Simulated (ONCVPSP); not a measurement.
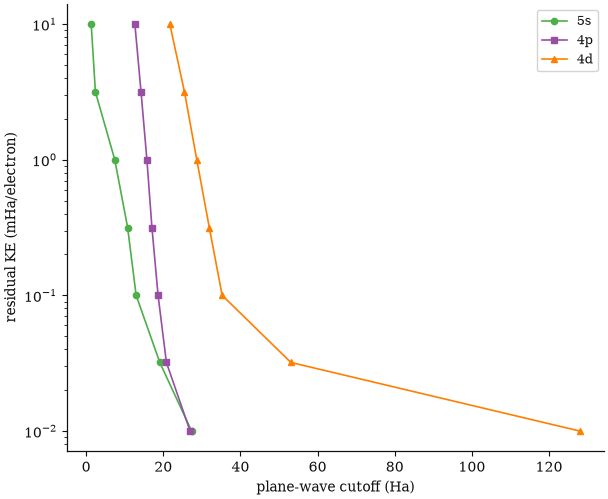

Residual kinetic energy of the pseudo-waves (the first of each channel, and further valence shells) beyond the plane-wave cutoff, as the generator prints it.

ONCVPSP 4.0.1 input (lines: element, Z, core and valence counts, functional; n l f; lmax; l rc ep ncon nbas qcut; lloc lpopt rc5 dvloc0; l nproj debl; icmod fcfact rcfact), PBE, scalar-relativistic:

```
  Rh 45.00    7    3        4      upf
    1    0    2.00
    2    0    2.00
    2    1    6.00
    3    0    2.00
    3    1    6.00
    3    2   10.00
    4    0    2.00
    4    1    6.00
    4    2    8.00
    5    0    1.00
    2
    0    2.75    0.00    3    6    1.90
    1    1.65    0.00    3    6    8.40
    2    1.20    0.00    4    8    8.40
    4    3    1.05    1.00
    0    2    1.90
    1    3    1.50
    2    2    0.80
    3    2.50    1.30
```

In the p channel the program set the typed energies aside and used -1.853, 0.250, 1.750 Ha.

Read the cutoffs for an error of 1 mHa per electron.

4d: 29 Ha; 4p: 16 Ha; 5s: 7.4 Ha.

Which wave is the hardest at 1 mHa per electron, and which settings govern it?

4d, with rc = 1.20 bohr and qcut = 8.4 1/bohr. The optimisation minimises, but can't always remove, the kinetic energy above qcut²/2 = 35.3 Ha, and a larger rc would as a rule soften the wave at some cost in transferability.

Which cutoffs does the potential need for its occupied states?

29 Ha for 1 mHa and 35 Ha for 0.1 mHa per electron. The first is set by 4d.

The potential isn't sound: its ghost test gives GHOST(-) flagged for s at -63.8 eV; GHOST(+) flagged for s at 99.0 eV.

The ONCVPSP run behind this took 3.8 s of wall time on one thread (processor not recorded).
